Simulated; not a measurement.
**FH3Si···NH3: density, localisation and related maps**

Input file:

```
crystal:
  periodic: [false, false, false]
  atoms:
    - { symbol: Si, position_ang: [0.178032, 0.030878, -0.017595] }
    - { symbol: F, position_ang: [0.340458, -0.105547, 1.58881] }
    - { symbol: H, position_ang: [1.58159, 0.070578, -0.555473] }
    - { symbol: H, position_ang: [-0.504991, 1.310508, -0.395724] }
    - { symbol: H, position_ang: [-0.51227, -1.171431, -0.588879] }
    - { symbol: "N", position_ang: [-2.566714, -0.064572, 1.26438] }
    - { symbol: H, position_ang: [-2.573593, -0.630625, 0.410391] }
    - { symbol: H, position_ang: [-2.423212, 0.913507, 0.993856] }
    - { symbol: H, position_ang: [-1.750399, -0.353295, 1.840433] }
basis:
  gaussian: { orbitals: def2-SVP }
hamiltonian:
  xc: pbe
  dispersion: d4
relax:
  f_tol: 0.03
  max_steps: 50
output:
  orbitals: {}
```

Run with:

```sh
dft run input.yaml --threads 1 --pin off --max-ram 2048MiB --backend cpu --events-out ev --progress --plain --runs-dir out
```

The fields are those of the run's last geometry, not of the input's.

All numbers below come from RKS PBE-D4/def2-SVP.

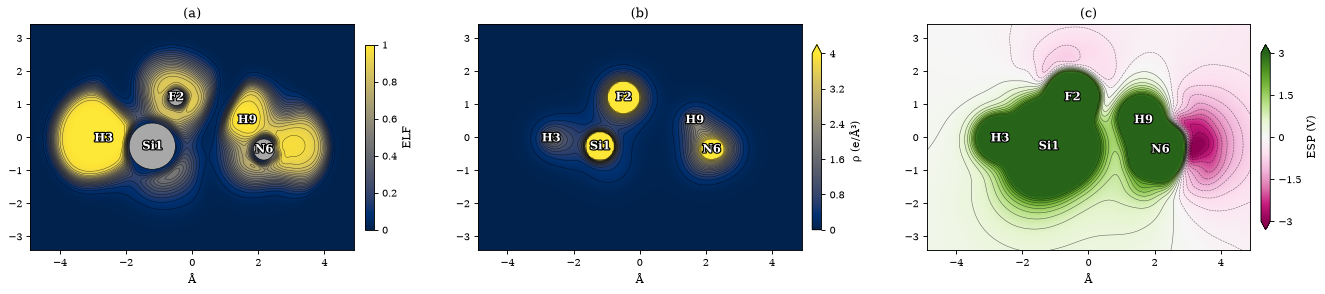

Figure 1. (a) ELF; (b) electron density; (c) molecular electrostatic potential on the plane of atoms F2, Si1 and H3. Grey discs cover the atomic cores in the ELF map.

What does the map show?

Answer. The plane passes through Si, F, H and N nuclei. F2···H9 (2.25 Å): the density falls to about 0.09 e/Å³ on the way; the ELF dips to about 0.05 between them (by its geometry a hydrogen bond between the two molecules, with no shared pair). Si–F (1.65 Å): ρ at the midpoint is about 0.95 e/Å³; the ELF peaks at about 0.85 in the valence shell of F, 0.6 Å from its nucleus, and is about 0.40 at the midpoint. N–H (1.03 Å): the density is about 2.7 e/Å³ at the midpoint; the ELF climbs to about 1 towards the hydrogen, as it does in any bond to H: an ordinary covalent bond to hydrogen. Si–H (1.50 Å): the density is about 0.76 e/Å³ at the midpoint; the ELF climbs to about 1 towards the hydrogen. The ELF also peaks beside N6 and F2, away from the bonds: lone-pair regions. Outside the dense part of the complex the potential is most negative (−3.1 V) near N6.

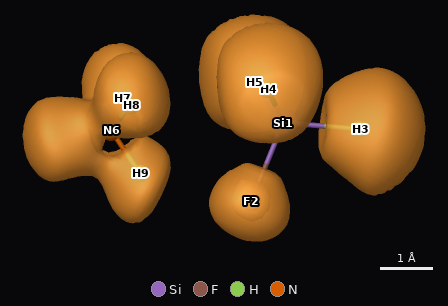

Figure 2. Isosurface of the ELF at 0.75 (orange), seen across its widest extent. Only the valence region is drawn (cores and ρ < 0.01 e/Å³ removed).

What do the ELF domains correspond to?

Answer. At this value the surface marks out three regions around hydrogen nuclei, one region wrapped around F (its lone pairs, merged into a ring or cap) and one joined region spread over several atoms (H, N), in which their bonds and any lone pairs are merged.

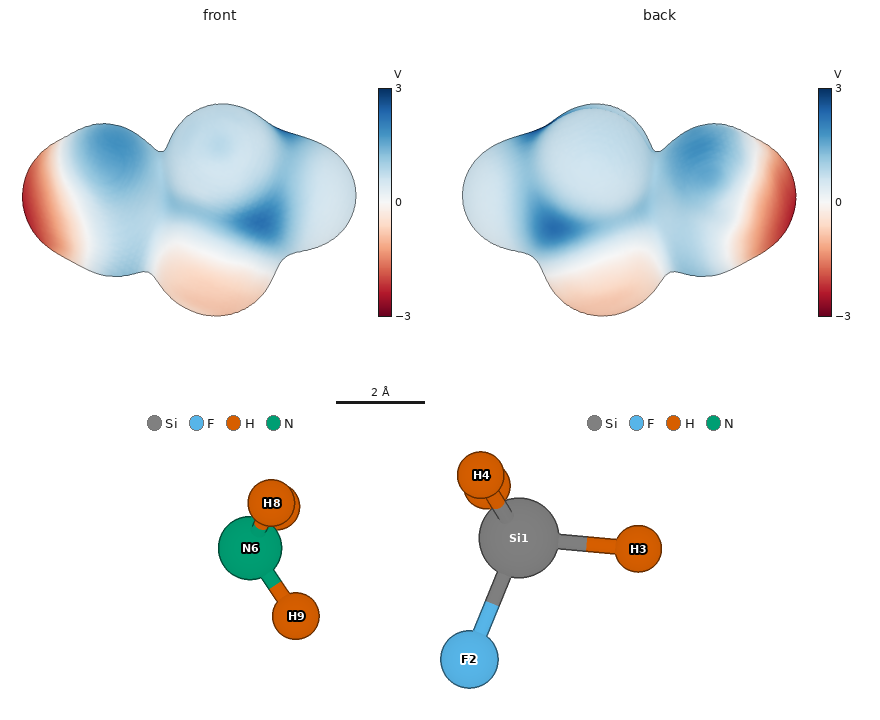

Figure 3. The electrostatic potential painted on the density surface at 0.004 e/bohr³, seen from the front and from behind; the colour scale runs from red (negative) to blue (positive). The bare structure is drawn below in the same view.

Which sites attract a positive test charge, and which a negative one?

Answer. A positive charge is drawn to the negative regions and a negative charge to the positive ones. The most negative region (about −2.3 V) lies over N6, the most positive (about +2.8 V) over Si1. N6 is a likely acceptor of a hydrogen bond.

Timing: the PBE-D4/def2-SVP relaxation behind this (9 atoms in its input) took 18 s of wall time on one thread of Arm Neoverse V1, with a peak memory of 0.13 GiB. The host was shared with other jobs. The program was a development build.
